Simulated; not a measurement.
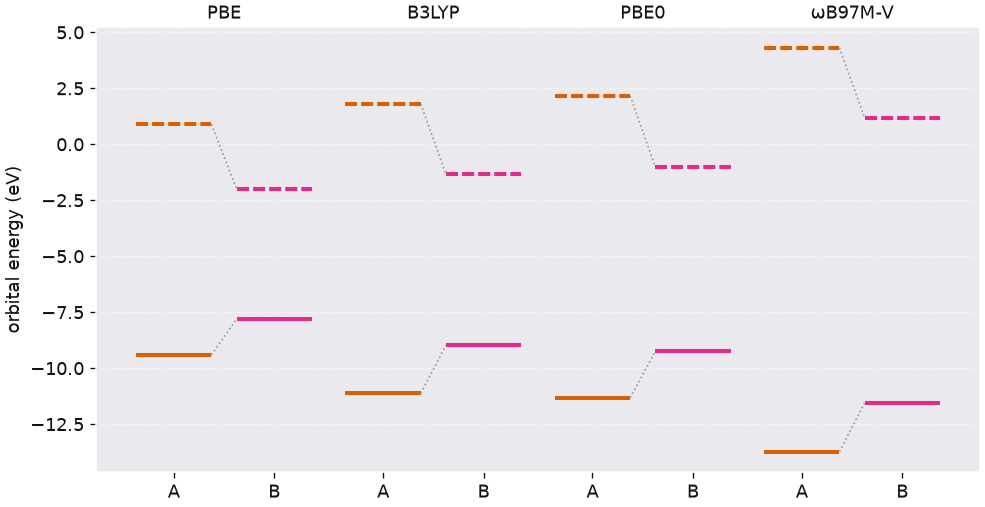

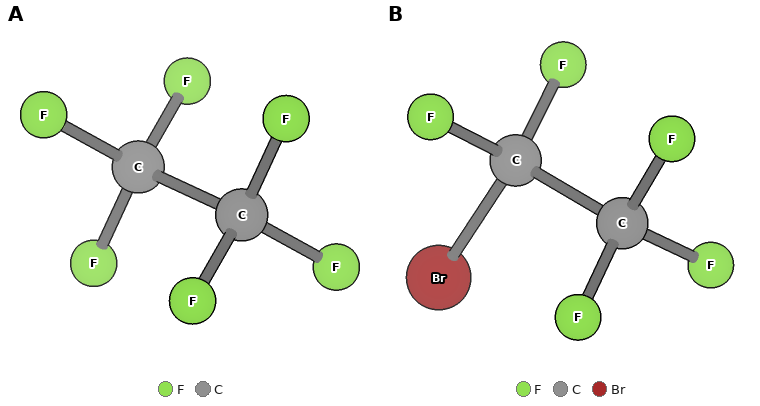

One change: A, C₂F₆ (SMILES FC(F)(F)C(F)(F)F), becomes B, C₂BrF₅ (SMILES FC(F)(F)C(F)(F)Br). F on C is replaced by Br. HOMO (solid) and LUMO (dashed) computed in def2-TZVPP at PBE0-D4/def2-TZVP geometries, both minima by their frequencies, gas phase. Empty levels above zero depend strongly on the basis.

What does the change do to HOMO and LUMO?

Answer. PBE: the HOMO rises by 1.59 eV, the LUMO falls by 2.89 eV, and the separation goes from 10.29 to 5.81 eV. B3LYP: the HOMO rises by 2.14 eV, the LUMO falls by 3.13 eV, and the separation goes from 12.91 to 7.65 eV. PBE0: the HOMO rises by 2.07 eV, the LUMO falls by 3.18 eV, and the separation goes from 13.49 to 8.24 eV. ωB97M-V: the HOMO rises by 2.17 eV, the LUMO falls by 3.14 eV, and the separation goes from 18.04 to 12.73 eV.

Do the functionals agree on the effect?

Answer. They agree on the direction for both levels; the HOMO shift lies between 1.59 and 2.17 eV and the LUMO shift between −3.18 and −2.89 eV, while the separations themselves differ by up to 7.8 eV between functionals.
